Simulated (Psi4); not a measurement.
# Run report: C2F2, single-point calculation

C2F2, computed with PBE0/6-31G*, RKS (Psi4 1.11).

The geometry comes from this level: PBE0-D4/def2-TZVP.

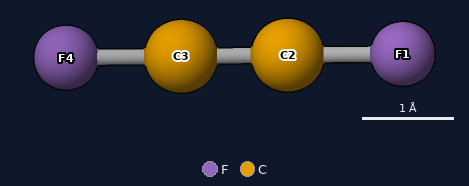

**Figure 1.** The structure (ball-and-stick view, seen at a tilt; atoms are numbered from 1 in the order of the input).

**Results in brief**

```tsv
quantity	value
outcome	converged
total energy	−275.460406 hartree
basis functions	60
HOMO	−7.84 eV
LUMO	1.74 eV
dipole moment	0.00 D
hardware	1 thread of Intel Xeon (Granite Rapids), 64 GiB of memory available, shared host
wall time	3 s
peak memory	0.35 GiB
```

**Input file (run.py)**
```python
import psi4

psi4.set_memory('1600 MB')
psi4.set_num_threads(1)
psi4.core.set_output_file('c2f2.out', False)

m = psi4.geometry("""
0 1
F     -0.136400     0.128000     1.852800
C     -0.033700     0.030200     0.583200
C      0.061400    -0.060400    -0.593400
F      0.164100    -0.158200    -1.863000
units angstrom
symmetry c1
""")

psi4.set_options({
    'basis': '6-31G*',
    'reference': 'rks',
    'scf_type': 'df',
    'basis_guess': True,
})

energy_value, wavefunction = psi4.energy("pbe0", return_wfn=True)
print('E =', round(energy_value, 9))
for k, v in sorted(psi4.core.scalar_variables().items()):
    print(f'{k:45s} {v:18.10f}')
```

Command:
```bash
python run.py
```

**What the program printed**
```
//>>>>>>>>>>>>>>>>>>>>>>>>>>>>>>>>>>>//
  //       Guess SCF, 3-21g Basis      //
  //<<<<<<<<<<<<<<<<<<<<<<<<<<<<<<<<<<<//

   => Loading Basis Set <=

    Name: 3-21G
    Role: ORBITAL
    Keyword: BASIS

         ---------------------------------------------------------
                           SCF Castup computation
         ---------------------------------------------------------
                                   SCF
                              RKS Reference
                        1 Threads,   1525 MiB Core
         ---------------------------------------------------------

  ==> Geometry <==

    Molecular point group: c1
    Full point group: S2

    Geometry (in Angstrom), charge = 0, multiplicity = 1:

       Center              X                  Y                   Z               Mass
    ------------   -----------------  -----------------  -----------------  -----------------
         F            0.000040077165     0.000013538551     1.869450475597    18.998403162730
         C            0.000040077165     0.000013538551     0.591954373842    12.000000000000
         C           -0.000040077165    -0.000013538551    -0.591954373842    12.000000000000
         F           -0.000040077165    -0.000013538551    -1.869450475597    18.998403162730

  Running in c1 symmetry.

  Rotational constants: A = 893794094.21657  B =      0.11939  C =      0.11939 [cm^-1]
  Rotational constants: A = 26795272845106.96484  B =   3579.10070  C =   3579.10070 [MHz]
  Nuclear repulsion =   95.510996951943397

  Charge       = 0
  Multiplicity = 1
  Electrons    = 30
  Nalpha       = 15
  Nbeta        = 15

  ==> Algorithm <==

  SCF Algorithm Type is DF.
  DIIS enabled.
  MOM disabled.
  Fractional occupation disabled.
  Guess Type is SAD.
  Energy threshold   = 1.00e-06
  Density threshold  = 1.00e-06
  Integral threshold = 1.00e-12

  ==> Primary Basis <==

  Basis Set: 3-21G
    Blend: 3-21G
    Number of shells: 20
    Number of basis functions: 36
    Number of Cartesian functions: 36
    Spherical Harmonics?: false
    Max angular momentum: 1

  ==> DFT Potential <==

   => LibXC <=

    Version 7.1.2

   => Composite Functional: PBE0 <=

    PBE0 Hyb-GGA Exchange-Correlation Functional

    Deriv               =              1
    GGA                 =           TRUE
    Meta                =          FALSE

    Exchange Hybrid     =           TRUE
    MP2 Hybrid          =          FALSE

   => Exchange Functionals <=

    0.7500   Perdew, Burke & Ernzerhof

   => Exact (HF) Exchange <=

    0.2500               HF

   => Correlation Functionals <=

    1.0000   Perdew, Burke & Ernzerhof

   => LibXC Density Thresholds  <==

    XC_HYB_GGA_XC_PBEH:  1.00E-15

   => Molecular Quadrature <=

    Radial Scheme          =       TREUTLER
    Pruning Scheme         =           NONE
    Nuclear Scheme         =       TREUTLER

    Blocking Scheme        =         OCTREE
    BS radius alpha        =              1
    Pruning alpha          =              1
    Radial Points          =             75
    Spherical Points       =            302
    Total Points           =          84944
    Total Blocks           =            692
    Max Points             =            252
    Max Functions          =             34
    Weights Tolerance      =       1.00E-15

   => Loading Basis Set <=

    Name: (3-21G AUX)
    Role: JKFIT
    Keyword: DF_BASIS_SCF

  ==> Integral Setup <==

  DFHelper Memory: AOs need 0.005 GiB; user supplied 1.047 GiB.
  SCF_SUBTYPE=INCORE selected. In-core MEM_DF algorithm will be used.
  Using in-core AOs.

  ==> MemDFJK: Density-Fitted J/K Matrices <==

    J tasked:                   Yes
    K tasked:                   Yes
    wK tasked:                   No
    Memory [MiB]:              1071
    Algorithm:                 Core
    Schwarz Cutoff:           1E-12
    Mask sparsity (%):       5.4012
    Fitting Condition:        1E-10

   => Auxiliary Basis Set <=

  Basis Set: (3-21G AUX)
    Blend: DEF2-UNIVERSAL-JKFIT
    Number of shells: 100
    Number of basis functions: 364
    Number of Cartesian functions: 364
    Spherical Harmonics?: false
    Max angular momentum: 4

  Cached 100.0% of DFT collocation blocks in 0.071 [GiB].

  Minimum eigenvalue in the overlap matrix is 3.2259951215E-03.
  Reciprocal condition number of the overlap matrix is 9.9362562038E-04.
    Using symmetric orthogonalization.

  ==> Pre-Iterations <==

  SCF Guess: Superposition of Atomic Densities via on-the-fly atomic UHF (no occupation information).

   -------------------------
    Irrep   Nso     Nmo
   -------------------------
     A         36      36
   -------------------------
    Total      36      36
   -------------------------

  ==> Iterations <==

                           Total Energy        Delta E     RMS |[F,P]|

   @DF-RKS iter SAD:  -273.78283463997883   -2.73783e+02   0.00000e+00
   @DF-RKS iter   1:  -273.93848849861769   -1.55654e-01   7.17618e-03 ADIIS/DIIS
   @DF-RKS iter   2:  -273.95718697536626   -1.86985e-02   5.02817e-03 ADIIS/DIIS
   @DF-RKS iter   3:  -273.97049532286104   -1.33083e-02   2.26855e-03 ADIIS/DIIS
   @DF-RKS iter   4:  -273.97241793703233   -1.92261e-03   1.82856e-04 ADIIS/DIIS
   @DF-RKS iter   5:  -273.97242953420550   -1.15972e-05   1.23161e-05 DIIS
   @DF-RKS iter   6:  -273.97242963646784   -1.02262e-07   8.39507e-07 DIIS
  Energy and wave function converged.

  ==> Post-Iterations <==

   Electrons on quadrature grid:
      Ntotal   =   29.9999957588 ; deviation = -4.241e-06

    Orbital Energies [Eh]
    ---------------------

    Doubly Occupied:

       1A    -24.735192     2A    -24.734411     3A    -10.279375
       4A    -10.278177     5A     -1.326444     6A     -1.326121
       7A     -0.824379     8A     -0.640387     9A     -0.613121
      10A     -0.535515    11A     -0.535515    12A     -0.507119
      13A     -0.507119    14A     -0.292643    15A     -0.292643

    Virtual:

      16A      0.063037    17A      0.101102    18A      0.101102
      19A      0.184867    20A      0.575842    21A      0.677779
      22A      0.677779    23A      0.735012    24A      0.831209
      25A      0.831209    26A      1.017012    27A      1.037005
      28A      1.779858    29A      1.837215    30A      1.837215
      31A      1.988497    32A      1.988497    33A      2.014240
      34A      2.101421    35A      3.961511    36A      4.280155

    Final Occupation by Irrep:
              A
    DOCC [    15 ]
    NA   [    15 ]
    NB   [    15 ]

  @DF-RKS Final Energy:  -273.97242963646784

   => Energetics <=

    Nuclear Repulsion Energy =             95.5109969519433974
    One-Electron Energy =                -567.1803908548383788
    Two-Electron Energy =                 221.4420884615800844
    DFT Exchange-Correlation Energy =     -23.7451241951529575
    Empirical Dispersion Energy =           0.0000000000000000
    VV10 Nonlocal Energy =                  0.0000000000000000
    Total Energy =                       -273.9724296364678366

Computation Completed

  //>>>>>>>>>>>>>>>>>>>>>>>>>>>>>>>>>>>//
  //                PBE0               //
  //<<<<<<<<<<<<<<<<<<<<<<<<<<<<<<<<<<<//

   => Loading Basis Set <=

    Name: 6-31G*
    Role: ORBITAL
    Keyword: BASIS

         ---------------------------------------------------------
                                   SCF
                              RKS Reference
                        1 Threads,   1525 MiB Core
         ---------------------------------------------------------

  ==> Geometry <==

    Molecular point group: c1
    Full point group: S2

    Geometry (in Angstrom), charge = 0, multiplicity = 1:

       Center              X                  Y                   Z               Mass
    ------------   -----------------  -----------------  -----------------  -----------------
         F            0.000040077165     0.000013538551     1.869450475597    18.998403162730
         C            0.000040077165     0.000013538551     0.591954373842    12.000000000000
         C           -0.000040077165    -0.000013538551    -0.591954373842    12.000000000000
         F           -0.000040077165    -0.000013538551    -1.869450475597    18.998403162730

  Running in c1 symmetry.

  Rotational constants: A = 893794094.21657  B =      0.11939  C =      0.11939 [cm^-1]
  Rotational constants: A = 26795272845106.94531  B =   3579.10070  C =   3579.10070 [MHz]
  Nuclear repulsion =   95.510996951943397

  Charge       = 0
  Multiplicity = 1
  Electrons    = 30
  Nalpha       = 15
  Nbeta        = 15

  ==> Algorithm <==

  SCF Algorithm Type is DF.
  DIIS enabled.
  MOM disabled.
  Fractional occupation disabled.
  Guess Type is SAD.
  Energy threshold   = 1.00e-06
  Density threshold  = 1.00e-06
  Integral threshold = 1.00e-12

  ==> Primary Basis <==

  Basis Set: 6-31G*
    Blend: 6-31G*
    Number of shells: 24
    Number of basis functions: 60
    Number of Cartesian functions: 60
    Spherical Harmonics?: false
    Max angular momentum: 2

  ==> DFT Potential <==

   => LibXC <=

    Version 7.1.2

   => Composite Functional: PBE0 <=

    PBE0 Hyb-GGA Exchange-Correlation Functional

    Deriv               =              1
    GGA                 =           TRUE
    Meta                =          FALSE

    Exchange Hybrid     =           TRUE
    MP2 Hybrid          =          FALSE

   => Exchange Functionals <=

    0.7500   Perdew, Burke & Ernzerhof

   => Exact (HF) Exchange <=

    0.2500               HF

   => Correlation Functionals <=

    1.0000   Perdew, Burke & Ernzerhof

   => LibXC Density Thresholds  <==

    XC_HYB_GGA_XC_PBEH:  1.00E-15

   => Molecular Quadrature <=

    Radial Scheme          =       TREUTLER
    Pruning Scheme         =           NONE
    Nuclear Scheme         =       TREUTLER

    Blocking Scheme        =         OCTREE
    BS radius alpha        =              1
    Pruning alpha          =              1
    Radial Points          =             75
    Spherical Points       =            302
    Total Points           =          85384
    Total Blocks           =            692
    Max Points             =            254
    Max Functions          =             58
    Weights Tolerance      =       1.00E-15

   => Loading Basis Set <=

    Name: (6-31G* AUX)
    Role: JKFIT
    Keyword: DF_BASIS_SCF

  Computing basis projection from 3-21G to 6-31G*

  ==> Integral Setup <==

  DFHelper Memory: AOs need 0.010 GiB; user supplied 0.991 GiB.
  SCF_SUBTYPE=INCORE selected. In-core MEM_DF algorithm will be used.
  Using in-core AOs.

  ==> MemDFJK: Density-Fitted J/K Matrices <==

    J tasked:                   Yes
    K tasked:                   Yes
    wK tasked:                   No
    Memory [MiB]:              1014
    Algorithm:                 Core
    Schwarz Cutoff:           1E-12
    Mask sparsity (%):       2.1667
    Fitting Condition:        1E-10

   => Auxiliary Basis Set <=

  Basis Set: (6-31G* AUX)
    Blend: CC-PVDZ-JKFIT
    Number of shells: 96
    Number of basis functions: 324
    Number of Cartesian functions: 324
    Spherical Harmonics?: false
    Max angular momentum: 3

  Cached 100.0% of DFT collocation blocks in 0.127 [GiB].

  Minimum eigenvalue in the overlap matrix is 6.6955828452E-04.
  Reciprocal condition number of the overlap matrix is 1.1277985414E-04.
    Using symmetric orthogonalization.

  ==> Pre-Iterations <==

  SCF Guess: Orbitals guess was supplied from a previous computation.

   -------------------------
    Irrep   Nso     Nmo
   -------------------------
     A         60      60
   -------------------------
    Total      60      60
   -------------------------

  ==> Iterations <==

                           Total Energy        Delta E     RMS |[F,P]|

   @DF-RKS iter   0:  -275.33181883668857   -2.75332e+02   1.59728e-02
   @DF-RKS iter   1:  -275.45621827697022   -1.24399e-01   1.62665e-03 ADIIS/DIIS
   @DF-RKS iter   2:  -275.45830173338271   -2.08346e-03   1.14036e-03 ADIIS/DIIS
   @DF-RKS iter   3:  -275.46016507012735   -1.86334e-03   4.62913e-04 ADIIS/DIIS
   @DF-RKS iter   4:  -275.46040260401207   -2.37534e-04   5.55746e-05 DIIS
   @DF-RKS iter   5:  -275.46040590464810   -3.30064e-06   6.12121e-06 DIIS
   @DF-RKS iter   6:  -275.46040596999302   -6.53449e-08   5.62262e-07 DIIS
  Energy and wave function converged.

  ==> Post-Iterations <==

   Electrons on quadrature grid:
      Ntotal   =   30.0000005104 ; deviation = 5.104e-07

    Orbital Energies [Eh]
    ---------------------

    Doubly Occupied:

       1A    -24.861061     2A    -24.861060     3A    -10.331184
       4A    -10.328295     5A     -1.323891     6A     -1.322708
       7A     -0.803458     8A     -0.655878     9A     -0.622428
      10A     -0.538063    11A     -0.538063    12A     -0.516162
      13A     -0.516162    14A     -0.288068    15A     -0.288068

    Virtual:

      16A      0.063767    17A      0.107370    18A      0.107370
      19A      0.156658    20A      0.409151    21A      0.515889
      22A      0.515889    23A      0.518278    24A      0.665905
      25A      0.665905    26A      0.691406    27A      0.866398
      28A      1.176374    29A      1.192540    30A      1.192540
      31A      1.223649    32A      1.363180    33A      1.363180
      34A      1.368813    35A      1.390218    36A      1.390218
      37A      1.435484    38A      1.435485    39A      1.662564
      40A      1.662566    41A      1.799258    42A      1.799258
      43A      1.866059    44A      1.866062    45A      1.970660
      46A      2.062503    47A      2.062504    48A      2.191168
      49A      2.379751    50A      2.379751    51A      2.507453
      52A      2.876986    53A      3.103798    54A      3.195232
      55A      3.195232    56A      3.549408    57A      4.420051
      58A      4.702335    59A      5.605111    60A      6.073023

    Final Occupation by Irrep:
              A
    DOCC [    15 ]
    NA   [    15 ]
    NB   [    15 ]

  @DF-RKS Final Energy:  -275.46040596999302

   => Energetics <=

    Nuclear Repulsion Energy =             95.5109969519433974
    One-Electron Energy =                -569.3565999792592720
    Two-Electron Energy =                 222.2179614120545637
    DFT Exchange-Correlation Energy =     -23.8327643547317081
    Empirical Dispersion Energy =           0.0000000000000000
    VV10 Nonlocal Energy =                  0.0000000000000000
    Total Energy =                       -275.4604059699930190

Computation Completed

Properties will be evaluated at   0.000000,   0.000000,   0.000000 [a0]

Properties computed using the SCF density matrix

 Multipole Moments:

 ------------------------------------------------------------------------------------
     Multipole            Electronic (a.u.)      Nuclear  (a.u.)        Total (a.u.)
 ------------------------------------------------------------------------------------

 L = 1.  Multiply by 2.5417464519 to convert [e a0] to [Debye]
 Dipole X            :          0.0000000            0.0000000            0.0000000
 Dipole Y            :         -0.0000000           -0.0000000           -0.0000000
 Dipole Z            :          0.0000000            0.0000000            0.0000000
 Magnitude           :                                                    0.0000000

 ------------------------------------------------------------------------------------

	total time  =          2 seconds =       0.03 minutes
```

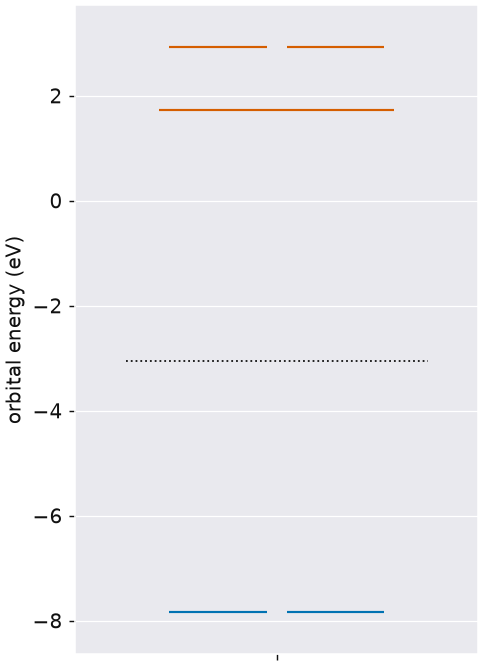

**Figure 2.** Orbital energies near the frontier; the dotted line parts filled from empty levels, and levels within 0.02 eV of each other stand side by side. Highest filled −7.84 eV, lowest empty 1.74 eV, 9.58 eV apart.
